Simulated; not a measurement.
# States layer by layer in two layers of Ti₂C(OH)₂ MXene

The density of states of two layers of Ti₂C(OH)₂ MXene, projected onto the atoms of each layer (PBE-D4, 24 × 24 k-points in the plane). Symbols along the top name the layers, the dashed line is the Fermi level. The brightest or darkest 1 % of values share one colour.

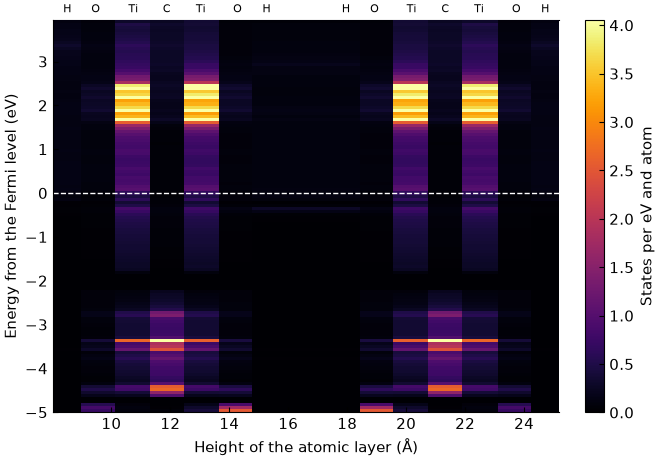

Within 1 eV of the Fermi level the Ti layers at 10.7, 13.0, 20.2 and 22.5 Å have the most states, 0.68 per eV and atom, and several layers, among them the C one at 11.9 Å, the fewest, 0.06. Whether such a sheet can be made isn't tested here.

Unless a measurement is named, the values are calculated.

Measured cost: 1.8 min on 4 threads of Arm Neoverse V1, shared host (SCF and DOS, PBE-D4, Ti2H2CO2, 14 atoms, k-mesh 24×24×1, cutoff 600 eV).
